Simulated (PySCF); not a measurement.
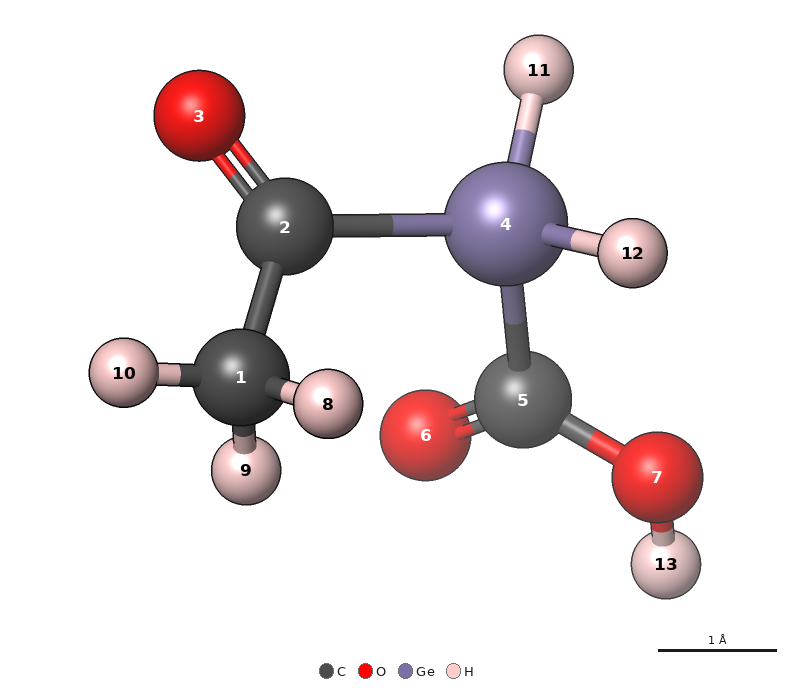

Orthographic view. Distant atoms are faded towards the background colour. Geometry: an image of a reaction path computed with GFN2-xTB, not a minimum.

Give the geometry as a Z-matrix, atoms in numerical order, with these reference atoms: 2 to 1; 3 to 2, 1; 4 to 2, 3, 1; 5 to 4, 2, 3; 6 to 5, 4, 2; 7 to 5, 6, 4; 8 to 1, 2, 3; 9 to 1, 8, 2; 10 to 1, 8, 9; 11 to 4, 5, 6; 12 to 4, 11, 5; 13 to 7, 5, 6.

```
C  
C    1   1.495
O    2   1.198   1   124.9
Ge   2   2.026   3   121.0   1   177.7
C    4   1.998   2   108.0   3  -119.4
O    5   1.200   4   125.8   2    42.2
O    5   1.330   6   123.2   4   177.8
H    1   1.090   2   108.8   3  -127.1
H    1   1.091   8   107.9   2   116.6
H    1   1.088   8   110.5   9   120.0
H    4   1.501   5   110.2   6   -78.5
H    4   1.508  11   108.2   5   115.4
H    7   0.975   5   111.4   6     1.0
```

The PBE0/pcSseg-1 NMR shielding run behind this (13 atoms in its input) took 56 s of wall time on one thread (processor not recorded).
